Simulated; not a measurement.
# Geometry relaxation, with input and output: CH₄BClSi (part 2 of 2)

Continued. System: CH₄BClSi. Method: RKS PBE-D4/def2-SVP.

Geometry of the input (Å):
```
Si 0.1001  1.4142  -0.2262
C  0.3238  -0.2574  -0.5262
B  -0.2661  -1.1936  0.4941
Cl -0.1265  -2.9456  0.3326
H  0.5946  2.5055  -1.0975
H  -0.6292  1.8936  0.9648
H  0.4825  -4.1256  0.4070
H  -0.8558  -0.8055  1.4604
```

### Trajectory as extended XYZ, continued
```
8
Properties=species:S:1:pos:R:3:forces:R:3 step=8 energy=-22155.77192
Si    0.2440    1.6112   -0.1813   -0.0204  -0.1832   0.5345
C     0.4128   -0.1020   -0.1536   -0.2298   0.2701  -0.0795
B    -0.6394   -0.6741    0.5391    0.1375  -0.0702  -0.1154
Cl   -0.2922   -4.0555    0.3747    0.0585  -0.0501   0.0137
H     0.2202    2.5488   -1.3591    0.0395  -0.1262  -0.1224
H     0.2414    2.4435    1.0862    0.0425   0.0494  -0.1798
H     1.0056   -4.0982    0.4095   -0.0687   0.0624  -0.0128
H    -1.5690   -1.1881    1.0935    0.0409   0.0479  -0.0383
8
Properties=species:S:1:pos:R:3:forces:R:3 step=9 energy=-22155.81773
Si    0.2434    1.6071   -0.1086    0.1291   0.1280  -0.0507
C     0.3979   -0.0962   -0.0931   -0.1385  -0.0501   0.1056
B    -0.6590   -0.7476    0.5100    0.0005   0.1004  -0.0112
Cl   -0.2933   -4.1131    0.4104    0.2090   0.0113   0.0014
H     0.1748    2.4511   -1.3602   -0.0352  -0.0698   0.0269
H     0.3880    2.5445    1.0701   -0.0127  -0.0996  -0.0222
H     0.9926   -3.9015    0.3755   -0.2061   0.0210  -0.0067
H    -1.6210   -1.2587    1.0047    0.0539  -0.0412  -0.0431
8
Properties=species:S:1:pos:R:3:forces:R:3 step=11 energy=-22155.84758
Si    0.2732    1.5501   -0.0965    0.1967  -0.0046  -0.0163
C     0.3201   -0.1567    0.0048   -0.1269   0.0569   0.0486
B    -0.7745   -0.7937    0.5467    0.0528   0.0024  -0.0374
Cl   -0.1925   -4.1160    0.4188    0.6756   0.3309  -0.0634
H     0.2246    2.3364   -1.3839   -0.0500  -0.0413   0.0292
H     0.5424    2.5035    1.0434   -0.0439  -0.0406  -0.0252
H     0.9814   -3.5185    0.2899   -0.6758  -0.2784   0.0583
H    -1.7512   -1.3194    0.9857   -0.0285  -0.0253   0.0062
8
Properties=species:S:1:pos:R:3:forces:R:3 step=12 energy=-22155.87834
Si    0.3092    1.4887   -0.0881    0.0749  -0.0585  -0.0033
C     0.2706   -0.2154    0.0487   -0.0027   0.1514  -0.0008
B    -0.8528   -0.8163    0.5654   -0.0483  -0.0933   0.0078
Cl   -0.0995   -4.0294    0.4091    0.1994   0.1031  -0.0156
H     0.2389    2.2507   -1.3872   -0.0069  -0.0235   0.0167
H     0.6217    2.4494    1.0320   -0.0025  -0.0215  -0.0193
H     0.9928   -3.3346    0.2443   -0.2122  -0.0506   0.0148
H    -1.8573   -1.3075    0.9848   -0.0017  -0.0072  -0.0003
8
Properties=species:S:1:pos:R:3:forces:R:3 step=14 energy=-22155.91240
Si    0.3439    1.4258   -0.0758    0.0643  -0.2158  -0.0048
C     0.2388   -0.2763    0.0967   -0.1151   0.2068   0.0417
B    -0.9010   -0.8876    0.5713    0.0386   0.0228  -0.0230
Cl    0.0293   -3.9859    0.4346    0.4172   0.4661  -0.1089
H     0.2666    2.1626   -1.3875   -0.0036  -0.0229   0.0066
H     0.7187    2.3950    1.0161   -0.0046  -0.0346  -0.0031
H     0.8480   -2.9767    0.1903   -0.4216  -0.4047   0.1017
H    -1.9209   -1.3714    0.9631    0.0249  -0.0177  -0.0103
8
Properties=species:S:1:pos:R:3:forces:R:3 step=16 energy=-22155.95981
Si    0.3773    1.3842   -0.0729    0.1335   0.0964  -0.0294
C     0.1192   -0.2795    0.1774   -0.0610  -0.0244   0.0136
B    -1.0094   -0.9307    0.6131   -0.0604  -0.0979   0.0324
Cl    0.2046   -3.9140    0.4164    0.2540   0.4609  -0.1144
H     0.3637    2.0693   -1.4119   -0.0051  -0.0211  -0.0196
H     0.8282    2.3577    0.9829   -0.0093  -0.0169   0.0128
H     0.7604   -2.7492    0.1279   -0.2684  -0.3820   0.1084
H    -2.0206   -1.4522    0.9760    0.0167  -0.0151  -0.0040
8
Properties=species:S:1:pos:R:3:forces:R:3 step=17 energy=-22155.99307
Si    0.4273    1.3554   -0.0790   -0.0324  -0.0350   0.0135
C     0.0479   -0.2806    0.2211   -0.0592   0.0959  -0.0090
B    -1.0672   -0.9666    0.6386   -0.0121  -0.0801   0.0274
Cl    0.3303   -3.8600    0.3784    0.1932   0.6672  -0.1301
H     0.4206    2.0089   -1.4341    0.0542  -0.0426   0.0028
H     0.8833    2.3352    0.9679    0.0343  -0.0299  -0.0156
H     0.6486   -2.5884    0.1284   -0.2039  -0.5615   0.1174
H    -2.0673   -1.5184    0.9876    0.0257  -0.0140  -0.0063
8
Properties=species:S:1:pos:R:3:forces:R:3 step=19 energy=-22156.07906
Si    0.4944    1.2694   -0.0749   -0.3407  -0.5615   0.0933
C    -0.1976   -0.2567    0.3515    0.1061   0.7700  -0.2009
B    -1.2659   -1.0451    0.7195    0.0976  -0.0769   0.0185
Cl    0.5617   -3.5646    0.2885    0.0468   0.1945  -0.0481
H     0.6175    1.7821   -1.4982    0.0607  -0.1225   0.2584
H     1.0540    2.2538    0.9257   -0.0072  -0.1250  -0.1327
H     0.5825   -2.2577    0.0663   -0.0726  -0.1434   0.0453
H    -2.2231   -1.6957    1.0303    0.1094   0.0648  -0.0338
8
Properties=species:S:1:pos:R:3:forces:R:3 step=21 energy=-22156.13281
Si    0.5000    1.1774   -0.0749   -0.0673  -0.1767   0.0331
C    -0.3222   -0.2565    0.3821   -0.0312   0.4288  -0.1462
B    -1.3573   -1.0767    0.7696    0.0644  -0.0664   0.0329
Cl    0.7653   -3.3216    0.2228   -0.0585   0.2821  -0.0723
H     0.7623    1.6188   -1.4962   -0.0173  -0.1373   0.1411
H     1.1141    2.1456    0.8998   -0.0374  -0.0604  -0.0241
H     0.4410   -2.0301    0.0239    0.0739  -0.3154   0.0514
H    -2.2797   -1.7714    1.0818    0.0734   0.0452  -0.0158
8
Properties=species:S:1:pos:R:3:forces:R:3 step=22 energy=-22156.15240
Si    0.4972    1.1560   -0.0688    0.0501  -0.1441  -0.0975
C    -0.3845   -0.2316    0.3909   -0.1526   0.1856  -0.0185
B    -1.4001   -1.0662    0.7954    0.0556  -0.0168   0.0258
Cl    0.8612   -3.2300    0.1422   -0.0598   0.1550  -0.0238
H     0.8295    1.4929   -1.5035    0.0011  -0.0147   0.1889
H     1.1106    2.1132    0.9119   -0.0202   0.0304  -0.0563
H     0.4129   -1.9708    0.0243    0.0858  -0.1988  -0.0146
H    -2.3034   -1.7779    1.1166    0.0401   0.0034  -0.0039
8
Properties=species:S:1:pos:R:3:forces:R:3 step=24 energy=-22156.18768
Si    0.5193    1.1325   -0.0494    0.0385   0.0051  -0.0958
C    -0.4653   -0.1741    0.4293    0.0472   0.1677  -0.0633
B    -1.4180   -1.0581    0.8667   -0.0750  -0.0864   0.0421
Cl    0.9015   -3.1636    0.0417   -0.0067   0.0064  -0.0300
H     1.0359    1.3231   -1.4534   -0.0176  -0.0424   0.1427
H     0.9920    2.2206    0.8722   -0.0257  -0.0247  -0.0236
H     0.3278   -1.9700   -0.0955    0.0214  -0.0237   0.0083
H    -2.2698   -1.8249    1.1972    0.0179  -0.0019   0.0196
8
Properties=species:S:1:pos:R:3:forces:R:3 step=26 energy=-22156.19205 accepted=F
Si    0.5663    1.0744   -0.0180   -0.0797   0.2927  -0.1356
C    -0.5508   -0.1265    0.4596   -0.0020  -0.1542   0.0496
B    -1.4716   -1.0260    0.9473    0.1123   0.0949  -0.0515
Cl    1.0040   -3.0666   -0.2183   -0.2199   0.3305   0.0192
H     1.2935    1.0627   -1.3571   -0.1008  -0.0079   0.4290
H     0.7984    2.3438    0.7942    0.0370  -0.3393  -0.2588
H     0.2571   -1.9497   -0.1274    0.2091  -0.2721  -0.0412
H    -2.2735   -1.8265    1.3285    0.0440   0.0555  -0.0107
8
Properties=species:S:1:pos:R:3:forces:R:3 step=27 energy=-22156.20601
Si    0.5126    1.1018   -0.0420    0.1064  -0.0118  -0.0535
C    -0.5428   -0.1446    0.4470    0.0309   0.0425  -0.0427
B    -1.4716   -1.0326    0.9302   -0.0123  -0.0246  -0.0085
Cl    0.9749   -3.0958   -0.1286   -0.0404   0.1119  -0.0277
H     1.2250    1.1304   -1.3722   -0.0803  -0.0143   0.1520
H     0.8813    2.2776    0.8193   -0.0394  -0.0237  -0.0551
H     0.3297   -1.9299   -0.1498    0.0083  -0.0977   0.0294
H    -2.2856   -1.8213    1.3050    0.0267   0.0177   0.0061
8
Properties=species:S:1:pos:R:3:forces:R:3 step=29 energy=-22156.22210
Si    0.5306    1.0546   -0.0258    0.0506   0.0555   0.0118
C    -0.5644   -0.1568    0.4659   -0.0226   0.0032  -0.0016
B    -1.5099   -1.0131    0.9733    0.0407  -0.0053   0.0154
Cl    1.0656   -2.9899   -0.2963   -0.1038   0.1584   0.0003
H     1.3584    0.9683   -1.2786   -0.0317   0.0060   0.1014
H     0.7777    2.3271    0.7459   -0.0289  -0.1113  -0.1019
H     0.2825   -1.9133   -0.1578    0.0916  -0.1261  -0.0125
H    -2.3171   -1.7914    1.3823    0.0042   0.0196  -0.0128
8
Properties=species:S:1:pos:R:3:forces:R:3 step=31 energy=-22156.23384
Si    0.5446    0.9753   -0.0006    0.1954   0.2063  -0.1012
C    -0.5962   -0.1854    0.5139   -0.0176  -0.0433   0.0059
B    -1.5662   -0.9929    1.0551    0.0634  -0.0017  -0.0152
Cl    1.1697   -2.8055   -0.5549   -0.3264   0.3605   0.1144
H     1.5622    0.7266   -1.1017   -0.2349   0.0700   0.2971
H     0.6256    2.3759    0.5881    0.0092  -0.3190  -0.1785
H     0.2660   -1.8633   -0.1859    0.3107  -0.3035  -0.1124
H    -2.3823   -1.7451    1.4949    0.0001   0.0307  -0.0101
8
Properties=species:S:1:pos:R:3:forces:R:3 step=32 energy=-22156.25140
Si    0.5417    0.9607   -0.0050    0.1073   0.0224   0.0122
C    -0.5975   -0.1956    0.5222   -0.0592  -0.0015   0.0302
B    -1.5653   -1.0009    1.0695    0.0256   0.0324  -0.0255
Cl    1.1615   -2.7350   -0.5996    0.0015   0.0015  -0.0238
H     1.6053    0.6774   -1.0295   -0.0932   0.0211   0.0761
H     0.6060    2.3675    0.5272   -0.0197  -0.0814  -0.0665
H     0.2555   -1.8405   -0.1888    0.0319  -0.0110  -0.0021
H    -2.3838   -1.7480    1.5129    0.0058   0.0165  -0.0005
8
Properties=species:S:1:pos:R:3:forces:R:3 step=34 energy=-22156.25275
Si    0.5458    0.9585   -0.0002    0.0353   0.0003   0.0111
C    -0.5984   -0.1943    0.5238   -0.0218   0.0160   0.0163
B    -1.5664   -0.9994    1.0691    0.0067   0.0087  -0.0045
Cl    1.1623   -2.7351   -0.6028    0.0052   0.0007  -0.0240
H     1.6019    0.6775   -1.0271   -0.0379   0.0018   0.0393
H     0.6042    2.3658    0.5221   -0.0101  -0.0330  -0.0366
H     0.2583   -1.8408   -0.1887    0.0241  -0.0081  -0.0002
H    -2.3842   -1.7466    1.5128   -0.0015   0.0137  -0.0013
8
Properties=species:S:1:pos:R:3:forces:R:3 step=35 energy=-22156.25706
Si    0.5483    0.9356    0.0100    0.0000   0.0194  -0.0148
C    -0.6103   -0.1999    0.5404    0.0257   0.0003   0.0222
B    -1.5870   -0.9921    1.0882    0.0011  -0.0074  -0.0079
Cl    1.1877   -2.6845   -0.6843   -0.0580   0.0648   0.0310
H     1.6281    0.6211   -0.9797   -0.0161  -0.0006   0.0349
H     0.5799    2.3636    0.4723   -0.0023  -0.0216  -0.0198
H     0.2895   -1.8298   -0.1727    0.0579  -0.0650  -0.0505
H    -2.4127   -1.7284    1.5346   -0.0084   0.0101   0.0049
8
Properties=species:S:1:pos:R:3:forces:R:3 step=37 energy=-22156.26052
Si    0.5501    0.9186    0.0219   -0.0058   0.0126  -0.0001
C    -0.6103   -0.2081    0.5677    0.0528   0.0107   0.0020
B    -1.5945   -0.9888    1.1172   -0.0253  -0.0139  -0.0117
Cl    1.1948   -2.6328   -0.7764   -0.0489   0.0361   0.0257
H     1.6943    0.5567   -0.8726   -0.0078   0.0139   0.0129
H     0.5229    2.3756    0.3812   -0.0006  -0.0163  -0.0119
H     0.2966   -1.8249   -0.1976    0.0418  -0.0438  -0.0280
H    -2.4306   -1.7107    1.5674   -0.0061   0.0008   0.0111
8
Properties=species:S:1:pos:R:3:forces:R:3 step=39 energy=-22156.26173
Si    0.5534    0.9297    0.0302   -0.0124   0.0123   0.0220
C    -0.5927   -0.2085    0.5823    0.0427   0.0067  -0.0028
B    -1.5793   -0.9907    1.1258   -0.0294   0.0031  -0.0087
Cl    1.1465   -2.6594   -0.8335   -0.0103   0.0134   0.0061
H     1.7547    0.5635   -0.7831   -0.0032   0.0087  -0.0049
H     0.4640    2.4019    0.3142    0.0021  -0.0362  -0.0141
H     0.2965   -1.8434   -0.2042    0.0055  -0.0038  -0.0012
H    -2.4196   -1.7075    1.5770    0.0051  -0.0041   0.0037
8
Properties=species:S:1:pos:R:3:forces:R:3 step=40 energy=-22156.26184
Si    0.5533    0.9261    0.0323    0.0708   0.0755  -0.0321
C    -0.5861   -0.2114    0.5891   -0.1119  -0.1140   0.0614
B    -1.5816   -0.9907    1.1250    0.0479   0.0467  -0.0238
Cl    1.1455   -2.6538   -0.8358   -0.0019   0.0026   0.0007
H     1.7515    0.5652   -0.7874    0.0020  -0.0043  -0.0038
H     0.4654    2.3978    0.3104   -0.0087  -0.0077   0.0018
H     0.2996   -1.8405   -0.1977    0.0003   0.0002   0.0003
H    -2.4242   -1.7070    1.5731    0.0015   0.0011  -0.0046
8
Properties=species:S:1:pos:R:3:forces:R:3 step=42 energy=-22156.26215
Si    0.5560    0.9223    0.0320    0.0007  -0.0040  -0.0009
C    -0.5779   -0.2231    0.5927    0.0077   0.0025  -0.0031
B    -1.5823   -0.9883    1.1287   -0.0085  -0.0048   0.0048
Cl    1.1449   -2.6521   -0.8439    0.0070  -0.0013  -0.0050
H     1.7574    0.5668   -0.7858   -0.0027   0.0014   0.0015
H     0.4521    2.3925    0.3079    0.0020   0.0067  -0.0008
H     0.3066   -1.8368   -0.1977   -0.0090  -0.0019   0.0059
H    -2.4333   -1.6958    1.5750    0.0028   0.0014  -0.0024
```

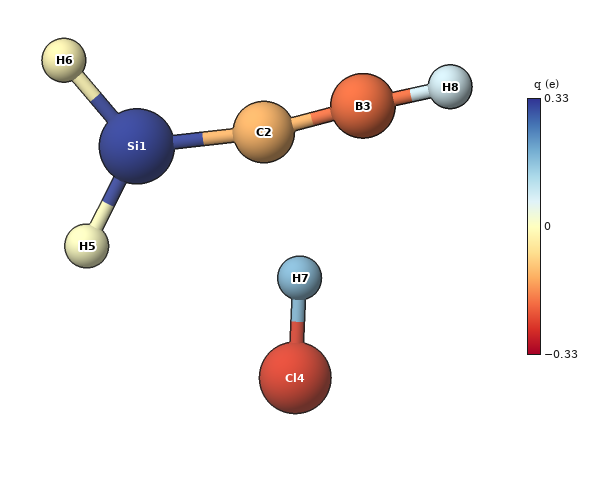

Figure 1. Mulliken charges, as the colour of each atom (ball-and-stick view, seen on its broad side; atoms are numbered from 1 in the order of the input). By element: Si +0.31, C −0.12, B −0.19, Cl −0.24 and H −0.02 to +0.18 e.

### Results in brief

- outcome: converged
- total energy: −22156.2622 eV
- mean-field energy: −22156.0742 eV
- dispersion energy: −0.1880 eV
- SCF solution under orbital rotations: stable
- largest force (length of the vector) at the end: 0.011 eV/Å
- dipole moment: 3.13 D
- wall time: 74 s (CPU time 2.3 min)
- peak memory: 0.41 GiB
